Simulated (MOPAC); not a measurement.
# CH6SbSi (SMILES [CH3][Sb][SiH3]): PM7

Aim: the vertical ionisation energy of CH6SbSi at PM7, from 2 runs. 

The results are computed with MOPAC 23.2.5.

20 further runs of the same task are left out: 1 that didn't finish, 19 set aside as unsound or not needed.

### 1 The system as given

CH6SbSi has 9 atoms, charge 0, and is taken as a doublet. SMILES: `[CH3][Sb][SiH3]`. The shape was relaxed beforehand at PM7.

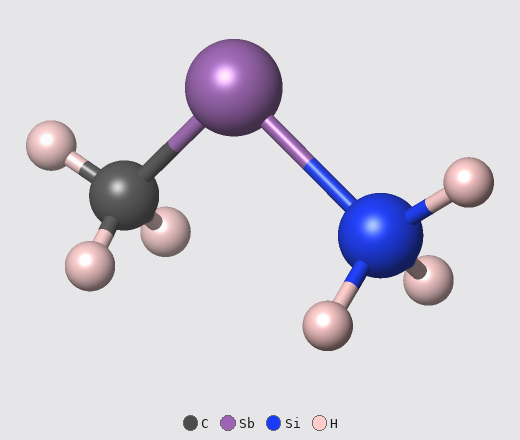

The structure, seen from a chosen angle (carbon dark grey, antimony purple, silicon blue, hydrogen pink).

### 2 Vibrational wavenumbers at PM7

run.mop

```
pm7 thermo(200,600,200) uhf force aux(precision=6) threads=1
CH6SbSi, PM7

C -0.820090 1 1.121461 1 -1.116575 1
Sb 1.254007 1 0.602375 1 -0.850883 1
Si 0.913287 1 -1.068994 1 1.039453 1
H -1.449353 1 0.253495 1 -1.406041 1
H -0.903652 1 1.872201 1 -1.933484 1
H -1.272090 1 1.575179 1 -0.209359 1
H 2.221071 1 -1.600394 1 1.426678 1
H 0.051095 1 -2.157025 1 0.576757 1
H 0.294494 1 -0.389985 1 2.178571 1
```

Launch:

```sh
$ mopac run.mop
```

run.out:

```text
MOPAC v23.2.5
PM7 CALCULATION RESULTS
[...]
           Empirical Formula: C H6 Sb Si  =     9 atoms
      MOLECULAR POINT GROUP   :   Cs
[...]
 DIPOLE           X         Y         Z       TOTAL
 POINT-CHG.    -0.538    -0.107    -0.001     0.548
 HYBRID        -0.347    -0.319     0.000     0.471
 SUM           -0.885    -0.425    -0.000     0.982
          GRADIENT NORM =   0.08171
[...]
          ZERO POINT ENERGY      35.771 KCAL/MOL
[...]
 FREQUENCY           112.94         Si3 -- H 9         +24.0% (314.7%)      0.0%
[...]
 FREQUENCY           143.79         C 1 -- H 4         +32.3% (375.3%)      0.7%
[...]
 FREQUENCY          2290.93         Si3 -- H 8         +35.6% ( 58.9%)     98.3%
[...]
 FREQUENCY          2618.72         C 1 -- H 5         +65.8% ( 83.7%)     99.4%
[...]
 FREQUENCY          2621.17         C 1 -- H 4         +49.2% ( 72.3%)     97.6%
[...]
 FREQUENCY          2721.24         C 1 -- H 6         +33.6% ( 55.5%)     96.6%
[...]
   TEMP. (K)   PARTITION FUNCTION   H.O.F.    ENTHALPY  HEAT CAPACITY ENTROPY
                                   KCAL/MOL   CAL/MOLE    CAL/K/MOL  CAL/K/MOL
 298.00  VIB.     0.1523D+02                  2112.5909    14.5541    12.5006
         ROT.     0.1378D+06                   888.2803     2.9808    26.4966
         INT.     0.2098D+07                  3000.8712    17.5349    38.9972
         TRA.     0.2103D+28                  1480.4672     4.9680    41.2603
         TOT.                      -35.056    4481.3383    22.5029    80.2575
 200.00  VIB.     0.4794D+01                   916.9638     9.7287     7.6996
         ROT.     0.7577D+05                   596.1613     2.9808    25.3079
[...]
           FORCE CONSTANT IN CARTESIAN COORDINATES (Millidynes/A)
    ATOM   CHEMICAL       X               Y               Z
   NUMBER   SYMBOL  FORCE CONSTANT  FORCE CONSTANT  FORCE CONSTANT
      1       C        4.828313        5.508189        5.316295
      2      Sb        3.048127        3.882955        0.178438
      3      Si        4.394311        4.981317        4.223599
      4       H        1.059545        1.220045        2.722521
      5       H        0.924960        3.535267        0.547245
      6       H        1.059570        1.220011        2.722529
      7       H        2.887850        0.329528        0.255373
      8       H        0.746516        0.629032        2.086014
      9       H        0.746538        0.629007        2.086016
[...]
 * JOB ENDED NORMALLY *
[...]
```

Wall time 0.34 s (1 thread of Arm Neoverse V1, shared host).

### 3 The singlet cation: a single-point energy at PM7

calc.mop

```
PM7 1SCF CHARGE=1 SINGLET DISP AUX(PRECISION=6) T=10M THREADS=1
CH6SbSi charge 1

C -0.820090 1 1.121461 1 -1.116575 1
Sb 1.254007 1 0.602375 1 -0.850883 1
Si 0.913287 1 -1.068994 1 1.039453 1
H -1.449353 1 0.253495 1 -1.406041 1
H -0.903652 1 1.872201 1 -1.933484 1
H -1.272090 1 1.575179 1 -0.209359 1
H 2.221071 1 -1.600394 1 1.426678 1
H 0.051095 1 -2.157025 1 0.576757 1
H 0.294494 1 -0.389985 1 2.178571 1
```

Launch:

```sh
$ mopac calc.mop
```

calc.out:

```text
MOPAC v23.2.5
PM7 CALCULATION RESULTS
[...]
           Empirical Formula: C H6 Sb Si  =     9 atoms
      MOLECULAR POINT GROUP   :   Cs
[...]
     SCF FIELD WAS ACHIEVED
[...]
                              SUM =        151.28934 KCAL/MOL = FINAL HEAT OF FORMATION
          TOTAL ENERGY            =       -421.55538 EV
          ELECTRONIC ENERGY       =      -1210.55021 EV
          CORE-CORE REPULSION     =        788.99484 EV
          COSMO AREA              =        138.20 SQUARE ANGSTROMS
          COSMO VOLUME            =        135.88 CUBIC ANGSTROMS
          IONIZATION POTENTIAL    =         14.645705 EV
          HOMO LUMO ENERGIES (EV) =        -14.646 -7.839
          NO. OF FILLED LEVELS    =          9
          MOLECULAR WEIGHT        =        167.8939         POINT GROUP:  Cs
[...]
                             CARTESIAN COORDINATES
   1    C       -0.820090000     1.121461000    -1.116575000
   2   Sb        1.254007000     0.602375000    -0.850883000
   3   Si        0.913287000    -1.068994000     1.039453000
   4    H       -1.449353000     0.253495000    -1.406041000
   5    H       -0.903652000     1.872201000    -1.933484000
   6    H       -1.272090000     1.575179000    -0.209359000
   7    H        2.221071000    -1.600394000     1.426678000
   8    H        0.051095000    -2.157025000     0.576757000
   9    H        0.294494000    -0.389985000     2.178571000
           Empirical Formula: C H6 Sb Si  =     9 atoms
      MOLECULAR POINT GROUP   :   Cs
[...]
              NET ATOMIC CHARGES AND DIPOLE CONTRIBUTIONS
  ATOM NO.   TYPE          CHARGE      No. of ELECS.   s-Pop       p-Pop       d-Pop
    1          C          -0.728921        4.7289     1.05472     3.67420
    2         Sb           0.930245        4.0698     1.93441     1.95553     0.17982
    3         Si          -0.102680        4.1027     0.91051     3.10873     0.08344
    4          H           0.235811        0.7642     0.76419
    5          H           0.232133        0.7679     0.76787
    6          H           0.235900        0.7641     0.76410
    7          H           0.065350        0.9347     0.93465
    8          H           0.066074        0.9339     0.93393
    9          H           0.066088        0.9339     0.93391
 DIPOLE           X         Y         Z       TOTAL
 POINT-CHG.    -0.049     0.529    -0.574     0.783
 HYBRID        -0.383    -0.054     0.115     0.403
 SUM           -0.432     0.475    -0.459     0.790
[...]
 * JOB ENDED NORMALLY *
[...]
```

Run time: 0.04 s. Hardware: 1 thread of Arm Neoverse V1, shared host.

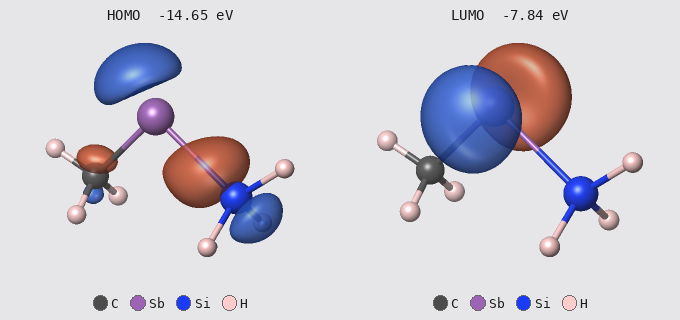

Frontier orbitals of this run, surfaces at ±0.2 Å^-3/2.

### 4 Outcome

At PM7:

| quantity | value |
| --- | --- |
| run 2, PM7: heat of formation | -35.1 kcal/mol |
| run 2, PM7: lowest harmonic wavenumber | 113 cm⁻¹ |
| run 2, PM7: highest harmonic wavenumber | 2721 cm⁻¹ |
| run 2, PM7: zero-point energy | 149.7 kJ/mol |
| singlet cation: total energy | -15.49187 Eh |
| singlet cation: HOMO energy | -14.65 eV |
| singlet cation: LUMO energy | -7.84 eV |
| singlet cation: HOMO–LUMO gap | 6.81 eV |
| singlet cation: dispersion energy | -0.60 kJ/mol |
| singlet cation: heat of formation | 151.3 kcal/mol |
| vertical ionisation energy (to the singlet cation) | 8.081 eV |

**Reading.** The vertical ionisation energy comes to 8.08 eV (186 kcal/mol). Only the singlet of the ionised species was computed; a triplet could lie lower. All 21 modes (run 2, PM7) are real, so the shape is a minimum at this level.
